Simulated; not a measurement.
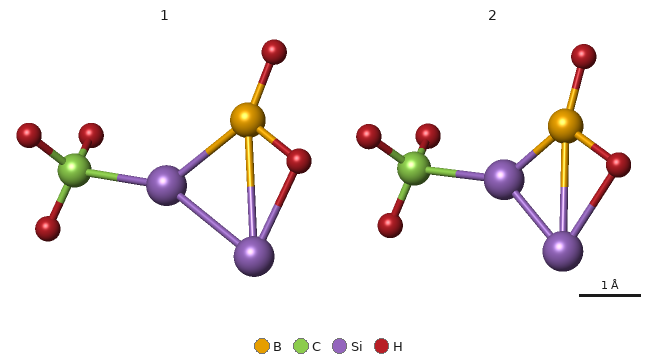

Two geometries of CH5BSi2, drawn at one scale. One is the start of a relaxation, the other its converged end. Style: ball-and-stick. Shown at a tilt.

Method: RKS PBE-D4/def2-SVP. Set-up: force threshold 0.03 eV/Å; at most 250 steps.

Question: Which one is relaxed?

Answer: Structure 1 is the relaxed one. It is one of the separated reactants of a reaction. The energy falls by 625.1 kJ/mol in 6 geometry steps. Largest force component: 23 eV/Å at the start, 0.03 eV/Å at the end. The atom that moves furthest after the best rigid fit is a Si atom (0.40 Å). Largest moves by element: Si 0.40 Å, H 0.37 Å, C 0.23 Å, B 0.22 Å. Near-neighbour distances that change, for instance: Si–Si 1.762 → 2.215 Å, B–Si 1.456 → 1.880 Å, B–Si 2.099 → 2.305 Å, C–Si 1.831 → 1.883 Å. Among the angles between lasting bonds that change: B–Si–Si 80.8° → 67.9°, Si–B–H 164.0° → 151.3°, C–Si–Si 143.0° → 155.3°. Cost: 12 s on 2 threads of Arm Neoverse V1, on a shared host.
